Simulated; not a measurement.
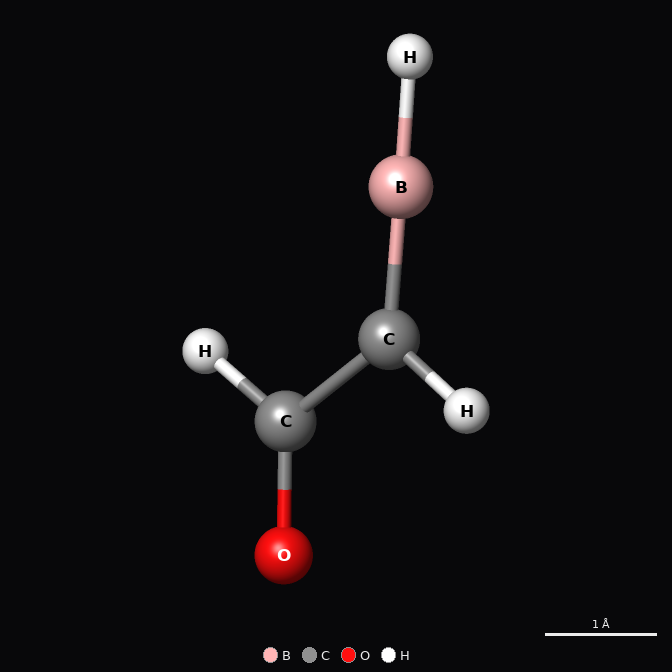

Rendered structure (ball-and-stick style). Every bond is drawn as one stick, whatever its order.

Computed geometry: PBE-D4/def2-SVP optimisation. No frequency run is at hand to confirm it as a minimum.

Q: Give the formula.

A: C₂H₃BO, 7 atoms: 2 carbon, 3 hydrogen, 1 boron and 1 oxygen.

Q: How many sets of symmetry-equivalent atoms are there?

A: 7: 1 B, 1 C, 1 C, 1 O, 1 H, 1 H, 1 H.

Q: Count the bonded pairs by element.

A: 2 C–H, 1 C–B, 1 C–C, 1 C–O, 1 B–H. Sticks follow a distance rule.

Q: What is the point group of this geometry?

A: Cs.

Cost: the run behind this (7 atoms in its input) took 27 s of wall time on 2 threads of Arm Neoverse V2. The host was shared, and the program was a development build.
